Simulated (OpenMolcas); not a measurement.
# Rh⁵⁺ with 4 ligands (hydroxide): CASSCF and CASPT2 levels and susceptibility

Aim: the ligand-field states of Rh⁵⁺ in this surrounding, its lowest levels with spin-orbit coupling and its magnetic susceptibility.

The numbers are computed with OpenMolcas 26.06 (state-averaged CASSCF and CASPT2, spin-orbit coupling by RASSI with atomic mean-field integrals), except any that are marked as measured or tabulated.

## Step 1: The system

```
Species                           : Rh⁵⁺ (rhodium, Z = 45, 40 electrons)
Basis                             : ANO-RCC-VTZP [7s6p4d2f1g], 144 functions with the ligands
Scalar Hamiltonian                : DKH2, point nucleus
Inactive shells                   : 1s 2s 2p 3s 3p 3d 4s 4p of the metal, and all ligand shells
Active space                      : 4 electrons in 5 orbitals (4d)
Some configurations of this space : 4d4
Orbitals                          : optimised for each spin and parity, averaged over all roots
```

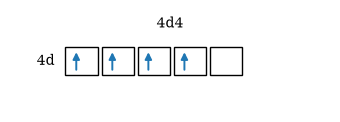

Outer shells as boxes.

Rh⁵⁺ is taken with 4 ligands (hydroxide) in square coordination (Ci) at 1.64 Å. Ligand basis ANO-RCC-VDZP. The distances are assumed, not relaxed.

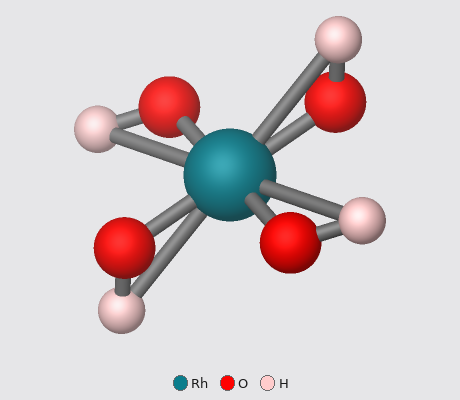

The cluster treated with basis functions (rhodium blue, oxygen red, hydrogen pink).

```xyz
9

Rh    0.0000    0.0000    0.0000
O     1.6400    0.0000    0.0000
H     2.0499    0.8791    0.0000
O     0.0000    1.6400    0.0000
H     0.0000    2.0499    0.8791
O    -1.6400    0.0000    0.0000
H    -2.0499   -0.8791    0.0000
O     0.0000   -1.6400    0.0000
H     0.0000   -2.0499   -0.8791
```

The work runs as a chain of OpenMolcas steps in one folder; each step below is one input file. Labels, J, g values, rates, χT and fits are worked out afterwards by a script from the matrices that RASSI stores.

## Step 2: One- and two-electron integrals

Input file a.inp:

```
&GATEWAY
Coord
9

Rh 0.0 0.0 0.0
O 1.640000 0.000000 0.000000
H 2.049940 0.879119 0.000000
O 0.000000 1.640000 0.000000
H 0.000000 2.049940 0.879119
O -1.640000 0.000000 0.000000
H -2.049940 -0.879119 0.000000
O 0.000000 -1.640000 0.000000
H 0.000000 -2.049940 -0.879119
Basis=Rh.ANO-RCC-VTZP,H.ANO-RCC-VDZP,O.ANO-RCC-VDZP
Group=XYZ
NoMove
AngMom=0.0 0.0 0.0
AMFI
RICD
&SEWARD
```

On the command line:

```sh
$ OMP_NUM_THREADS=1 MOLCAS_MEM=2457 MOLCAS_PROJECT=a pymolcas a.inp > a.log
```

Standard output:

```text
Basis set label: RH.ANO-RCC...7S6P4D2F1G.

      Electronic valence basis set:
      ------------------
      Associated Effective Charge  45.000000 au
      Associated Actual Charge     45.000000 au
      Nuclear Model: Point charge

      Shell  nPrim  nBasis  Cartesian Spherical Contaminant
         s      21       7        X
         p      18       6        X
         d      13       4                 X
         f       6       2                 X
         g       4       1                 X
                  Relativistic Douglas-Kroll-Hess integrals:
                    - DKH order of Hamiltonian: 2
                    - DKH order of Properties : 0
                  Atomic mean-field integrals
```

## Step 3: CASSCF: quintets of even parity, 5 roots

Input file a.inp:

```
&RASSCF
FileOrb=start.orb
Symmetry=1
Spin=5
nActEl=4 0 0
Inactive=19 19
Ras2=5 0
CIRoot=5 5 1
SDav=5
CIMx=300
Iter=150 100
PrWF=0.3
OrbListing=Nothing
MaxOrb=0
LevShft=1.0
>>> COPY $Project.JobIph JOB001
```

start.orb holds start orbitals that the driver prepared beforehand, or those of the step before.

Standard output (excerpt; [...] marks lines left out):

```text
[...]
      Number of active orbitals                  5
[...]
      Spin quantum number                      2.0
[...]
      Active orbitals                            5   0
[...]
      Number of CSFs                             5
      Number of root(s) required                 5
[...]
      Convergence after 24 iterations
[...]
      Natural orbitals and occupation numbers for root  1
      sym 1:   1.000000   1.000000   1.000000   1.000000   0.000000
      Natural orbitals and occupation numbers for root  2
      sym 1:  -0.000000   1.000000   1.000000   1.000000   1.000000
      Natural orbitals and occupation numbers for root  3
      sym 1:   1.000000   1.000000   1.000000   0.000000   1.000000
::    RASSCF root number  1 Total energy:  -5081.86848483
::    RASSCF root number  2 Total energy:  -5081.55944065
::    RASSCF root number  3 Total energy:  -5081.55212343
::    RASSCF root number  4 Total energy:  -5081.48540870
::    RASSCF root number  5 Total energy:  -5081.45772706
```

## Step 4: Reference wave functions, triplets of even parity, 45 roots

Input file a.inp:

```
&RASSCF
FileOrb=start.orb
Symmetry=1
Spin=3
nActEl=4 0 0
Inactive=19 19
Ras2=5 0
CIRoot=45 45 1
SDav=45
CIMx=300
Iter=150 100
PrWF=0.3
OrbListing=Nothing
MaxOrb=0
LevShft=1.0
>>> COPY $Project.JobIph JOB002
```

Standard output (excerpt; [...] marks lines left out):

```text
[...]
      Number of active orbitals                  5
[...]
      Spin quantum number                      1.0
[...]
      Active orbitals                            5   0
[...]
      Number of CSFs                            45
      Number of root(s) required                45
[...]
      Convergence after 18 iterations
[...]
      Natural orbitals and occupation numbers for root  1
      sym 1:   0.934046   1.926393   0.072247   1.065764   0.001550
      Natural orbitals and occupation numbers for root  2
      sym 1:   0.113851   1.885863   1.052824   0.945229   0.002232
      Natural orbitals and occupation numbers for root  3
      sym 1:   0.232331   1.760251   0.827669   1.176270   0.003479
::    RASSCF root number  1 Total energy:  -5081.85077713
::    RASSCF root number  2 Total energy:  -5081.83952174
::    RASSCF root number  3 Total energy:  -5081.83211186
[...]
::    RASSCF root number 27 Total energy:  -5081.43341250
::    RASSCF root number 28 Total energy:  -5081.43045918
::    RASSCF root number 29 Total energy:  -5081.41543304
::    RASSCF root number 30 Total energy:  -5081.41389120
```

## Step 5: Reference wave functions, singlets of even parity, 50 roots

Input file a.inp:

```
&RASSCF
FileOrb=start.orb
Symmetry=1
Spin=1
nActEl=4 0 0
Inactive=19 19
Ras2=5 0
CIRoot=50 50 1
SDav=50
CIMx=300
Iter=150 100
PrWF=0.3
OrbListing=Nothing
MaxOrb=0
LevShft=1.0
>>> COPY $Project.JobIph JOB003
```

On the command line:

```sh
$ OMP_NUM_THREADS=1 MOLCAS_MEM=2457 MOLCAS_PROJECT=a pymolcas a.inp > a.log
```

Standard output (excerpt; [...] marks lines left out):

```text
[...]
      Number of active orbitals                  5
[...]
      Spin quantum number                      0.0
[...]
      Active orbitals                            5   0
[...]
      Number of CSFs                            50
      Number of root(s) required                50
[...]
      Convergence after 18 iterations
[...]
      Natural orbitals and occupation numbers for root  1
      sym 1:   0.159619   1.927481   0.066650   1.843852   0.002398
      Natural orbitals and occupation numbers for root  2
      sym 1:   0.059140   0.996516   1.001849   1.940305   0.002190
      Natural orbitals and occupation numbers for root  3
      sym 1:   0.904346   1.892162   0.106279   1.095134   0.002078
::    RASSCF root number  1 Total energy:  -5081.83233985
::    RASSCF root number  2 Total energy:  -5081.82099091
::    RASSCF root number  3 Total energy:  -5081.81758049
[...]
::    RASSCF root number 27 Total energy:  -5081.45265399
::    RASSCF root number 28 Total energy:  -5081.43986549
::    RASSCF root number 29 Total energy:  -5081.42604657
::    RASSCF root number 30 Total energy:  -5081.40612883
```

## Step 6: State interaction with spin-orbit coupling

Input file a.inp:

```
&RASSI
NrOfJobIphs=3 5 45 50
1 2 3 4 5
1 2 3 4 5 6 7 8 9 10 11 12 13 14 15 16 17 18 19 20 21 22 23 24 25 26 27
28 29 30 31 32 33 34 35 36 37 38 39 40 41 42 43 44 45
1 2 3 4 5 6 7 8 9 10 11 12 13 14 15 16 17 18 19 20 21 22 23 24 25 26 27
28 29 30 31 32 33 34 35 36 37 38 39 40 41 42 43 44 45 46 47 48 49 50
IphNames
JOB001
JOB002
JOB003
EJob
SpinOrbit
DIPRint=1.0
SOCoupling=1000.0
Subsets=2
Property=9
'ANGMOM' 1 'ANGMOM' 2 'ANGMOM' 3 'MLTPL  1' 1 'MLTPL  1' 2 'MLTPL  1' 3
'AMFI' 1 'AMFI' 2 'AMFI' 3
SOProperty=3
'ANGMOM' 1 'ANGMOM' 2 'ANGMOM' 3
```

On the command line:

```sh
$ OMP_NUM_THREADS=1 MOLCAS_MEM=2457 MOLCAS_PROJECT=a pymolcas a.inp > a.log
```

Standard output (excerpt; [...] marks lines left out):

```text
SPIN-FREE ENERGIES:
  (Shifted by EMIN (a.u.) =      -5081.8684848269)
 SF State       Relative EMIN(au)   Rel lowest level(eV)    D:o, cm**(-1)
     1             0.0000000000        0.0000000000              0.0000
     6             0.0177076935        0.4818508865           3886.3895
     7             0.0289630852        0.7881256978           6356.6624
    51             0.0361449757        0.9835548936           7932.9052
     8             0.0363729705        0.9897589482           7982.9443
    52             0.0474939206        1.2923754167          10423.7107
     9             0.0476492795        1.2966029490          10457.8081
    10             0.0497552294        1.3539087659          10920.0106
    53             0.0509043391        1.3851776335          11172.2111
    11             0.0574517138        1.5633407734          12609.1937
[...]
Eigenvalues of complex Hamiltonian:
   -----------------------------------
  (Shifted by EMIN (a.u.) =      -5081.8684848269)
 SO State       Relative EMIN(au)   Rel lowest level(eV)    D:o, cm**(-1)
     1            -0.0017737065        0.0000000000              0.0000
     2            -0.0015208254        0.0068812439             55.5010
     3            -0.0013413588        0.0117647794             94.8893
     4            -0.0006799806        0.0297617968            240.0451
     5            -0.0006695449        0.0300457680            242.3355
     6             0.0166797037        0.5021428724           4050.0554
     7             0.0174444063        0.5229514905           4217.8882
     8             0.0177688946        0.5317812671           4289.1052
     9             0.0272396946        0.7894948636           6367.7055
    10             0.0276637712        0.8010345750           6460.7796
    11             0.0279214308        0.8080458505           6517.3293
[...]
```

Time for these steps: 63 s (1 thread of Arm Neoverse V1, shared host).

Spin-free states:

```csv
state,degeneracy,E (cm-1)
quintet,1,0
triplet,1,3886
triplet,1,6357
singlet,1,7933
triplet,1,7983
singlet,1,10424
triplet,1,10458
triplet,1,10920
singlet,1,11172
triplet,1,12609
singlet,1,12983
triplet,1,14234
triplet,1,15101
singlet,1,16982
triplet,1,18165
singlet,1,18322
singlet,1,18865
singlet,1,19923
singlet,1,21970
triplet,1,22235
singlet,1,24751
singlet,1,26843
triplet,1,27790
singlet,1,29444
```

With spin-orbit coupling:

| E (cm-1) | Degeneracy | 2S+1 |
| --- | --- | --- |
| 0.0 | 1 | 5 |
| 55.5 | 1 | 5 |
| 94.9 | 1 | 5 |
| 240.0 | 1 | 5 |
| 242.3 | 1 | 5 |
| 4050 | 1 | 3 |
| 4218 | 1 | 3 |
| 4289 | 1 | 3 |
| 6368 | 1 | 3 |
| 6461 | 1 | 3 |
| 6517 | 1 | 3 |
| 7769 | 1 | 3 |
| 7823 | 1 | 3 |
| 8416 | 1 | 3 |
| 9155 | 1 | 3 |
| 10313 | 1 | 3 |
| 10524 | 1 | 1 |
| 10809 | 1 | 3 |
| 10992 | 1 | 3 |
| 11217 | 1 | 3 |
| 11348 | 1 | 3 |
| 11569 | 1 | 3 |
| 11883 | 1 | 1 |
| 12971 | 1 | 3 |

The table of states holds 24 of 100 computed; the rest, higher up, is left out.

Powder χT (cm³ K/mol): 0.12 at 2 K, 0.29 at 5 K, 0.58 at 10 K, 1.13 at 20 K, 2.09 at 50 K, 2.54 at 100 K, 2.69 at 150 K, 2.76 at 200 K, 2.80 at 250 K, 2.82 at 300 K.

The orbitals of the open shell are 53 to 77 % metal; the Mulliken charge of the metal is +2.07 e.

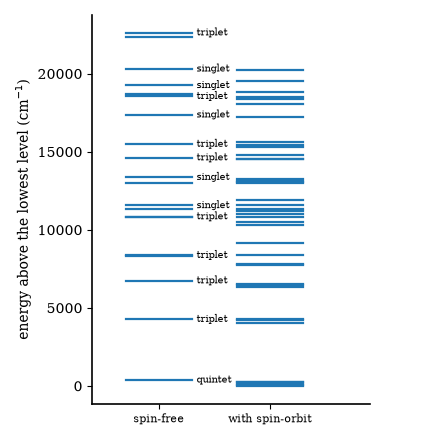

The states in the field without (left) and with (right) spin-orbit coupling.

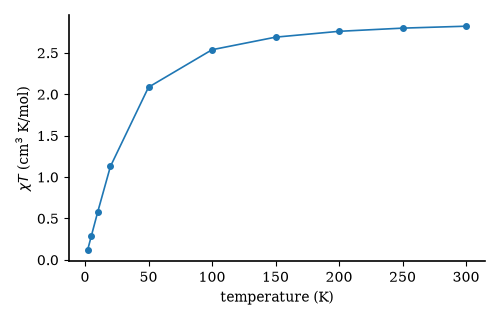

χT against temperature.

## Step 7: CASPT2: IPEA 0.25, imaginary shift 0.1 (closed shells correlated: 4s 4p of the metal, with ligand shells; the Frozen line counts the rest)

Input file a.inp:

```
>>> COPY JOB001 $Project.JobIph
&CASPT2
Multistate=5 1 2 3 4 5
NoMult
Frozen=10 8
IPEA=0.25
Imaginary=0.1
MaxIter=60
WThr=0.0 0.3 0.05
PrWF=0.5
NoMix
>>> COPY JOB002 $Project.JobIph
&CASPT2
Multistate=45 1 2 3 4 5 6 7 8 9 10 11 12 13 14 15 16 17 18 19 20 21 22
23 24 25 26 27 28 29 30 31 32 33 34 35 36 37 38 39 40 41 42 43 44 45
NoMult
Frozen=10 8
IPEA=0.25
Imaginary=0.1
MaxIter=60
WThr=0.0 0.3 0.05
PrWF=0.5
NoMix
>>> COPY JOB003 $Project.JobIph
&CASPT2
Multistate=50 1 2 3 4 5 6 7 8 9 10 11 12 13 14 15 16 17 18 19 20 21 22
23 24 25 26 27 28 29 30 31 32 33 34 35 36 37 38 39 40 41 42 43 44 45 46
47 48 49 50
NoMult
Frozen=10 8
IPEA=0.25
Imaginary=0.1
MaxIter=60
WThr=0.0 0.3 0.05
PrWF=0.5
NoMix
```

On the command line:

```sh
$ OMP_NUM_THREADS=1 MOLCAS_MEM=2457 MOLCAS_PROJECT=a pymolcas a.inp > a.log
```

Standard output (excerpt; [...] marks lines left out):

```text
[...]
      Active orbitals                            5   0
[...]
      E2 (Variational):          -1.5679664595
      Total energy:           -5083.4364512864
[...]
::    CASPT2 Root  1     Total energy:  -5083.43645129
::    CASPT2 Root  2     Total energy:  -5083.14390549
[...]
::    CASPT2 Root 27     Total energy:  -5083.10832343
::    CASPT2 Root 28     Total energy:  -5083.11804678
::    CASPT2 Root 29     Total energy:  -5083.06648151
::    CASPT2 Root 30     Total energy:  -5083.04389907
```

This run took 4.9 min in all on 1 thread of Arm Neoverse V1, shared host.

SS-CASPT2: lowest energy less the reference's lowest, -1.6384 hartree; reference weights 0.625 to 0.696.

States without spin-orbit coupling:

```csv
state,degeneracy,E (cm-1)
singlet,1,0
triplet,1,1408
singlet,1,4849
triplet,1,9910
triplet,1,11321
triplet,1,11378
singlet,1,12761
singlet,1,12864
quintet,1,15467
singlet,1,16533
singlet,1,17921
singlet,1,17951
triplet,1,18852
singlet,1,19064
triplet,1,19319
triplet,1,20959
triplet,1,21146
singlet,1,22229
triplet,1,22486
singlet,1,28682
singlet,1,31712
triplet,1,34692
triplet,1,34909
singlet,1,36289
```

With spin-orbit coupling:

```tsv
E (cm-1)	Degeneracy	2S+1
0	1	1
1720	1	3
1800	1	3
2060	1	3
5050	1	1
10180	1	3
10220	1	3
10280	1	3
11380	1	3
11430	1	3
11450	1	3
11790	1	3
12360	1	3
12400	1	3
13480	1	1
13780	1	1
15750	1	5
15830	1	5
15850	1	5
16040	1	5
16040	1	5
16960	1	1
18040	1	1
18300	1	1
```

Powder χT (cm³ K/mol): 0.00 at 2 K, 0.00 at 5 K, 0.00 at 10 K, 0.00 at 20 K, 0.01 at 50 K, 0.02 at 100 K, 0.04 at 150 K, 0.05 at 200 K, 0.06 at 250 K, 0.07 at 300 K.

## Step 8: The methods side by side

A. CASSCF
B. SS-CASPT2, IPEA 0.25, imaginary shift 0.1 (closed shells correlated: 4s 4p of the metal, with ligand shells; the Frozen line counts the rest)

```csv
method,ground state,first state of that spin (cm-1),first gap with spin-orbit (cm-1),χT at 300 K
A,quintet,quintet 67830,55.5,2.82
B,singlet,singlet 4849,1718.2,0.07
```

## Step 9: Outcome

| quantity | value |
| --- | --- |
| method | SS-CASPT2, IPEA 0.25, imaginary shift 0.1 (closed shells correlated: 4s 4p of the metal, with ligand shells; the Frozen line counts the rest) |
| spin-free ground state | singlet, 1-fold in its orbital part |
| first state of the same spin within the active space | singlet at 4850 cm⁻¹ |
| lowest level | 1-fold |
| next level | 1718.2 cm⁻¹ |
| χT at 300 K | 0.07 cm³ K/mol |
| effective moment at 300 K | 0.77 μB |

Cost by method:

```csv
method,time of its own steps,time with the reference
A. CASSCF,63 s,63 s
"B. SS-CASPT2, IPEA 0.25, imaginary shift 0.1, +4s 4p",4.9 min,5.9 min
```

Times are of one thread on a shared host.

**Reading.** The spin-free ground state (singlet) is 1-fold and has less than the highest spin computed. With metal d orbitals alone active, the gaps between spin states are rough; where two lie within a few thousand cm-1, their order is open. The bonds are covalent and no ligand orbital is active, so the numbers are rough.
